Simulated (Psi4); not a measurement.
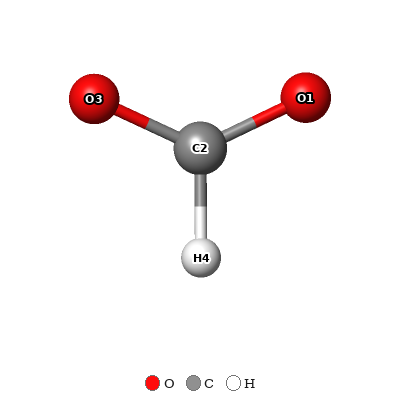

The molecule: CHO₂⁻ (formate(1-)), SMILES O=C[O-].

Unscaled harmonic wavenumbers and double-harmonic intensities, SVWN-RPA/6-31+G(d) with Psi4, at a geometry relaxed at this level, isolated molecule. Lorentzian lines of 8 cm⁻¹ full width. Close modes add up in the curve.

Question: Predict the infrared spectrum.

Answer: The most intense lines lie at 1701.5 cm⁻¹ (765.2 km/mol), 2526.0 cm⁻¹ (625.3 km/mol) and 1345.0 cm⁻¹ (136.1 km/mol). It has no imaginary mode, so it is a minimum.

```tsv
cm⁻¹	km/mol
721.8	21.0
990.2	0.8
1322.2	2.3
1345.0	136.1
1701.5	765.2
2526.0	625.3
```

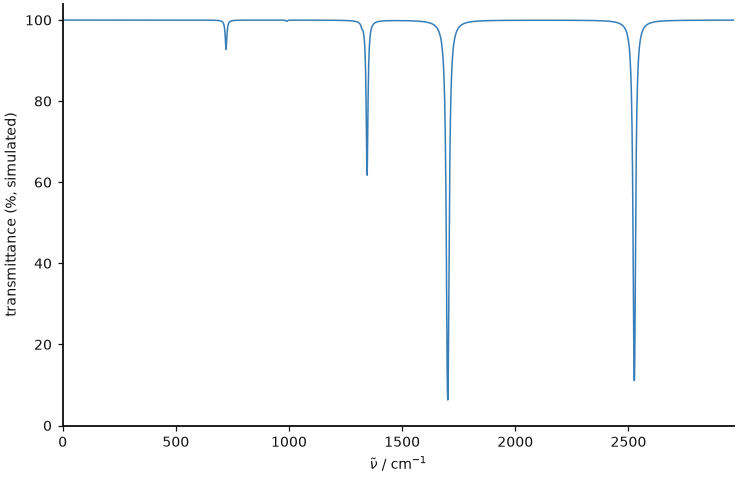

Note: double-zeta basis.

Cost: the Psi4 run behind this (4 atoms in its input) took 24 s of wall time on one thread of AMD EPYC 9B14 (Zen 4). The host was shared with other jobs, which can slow a run.
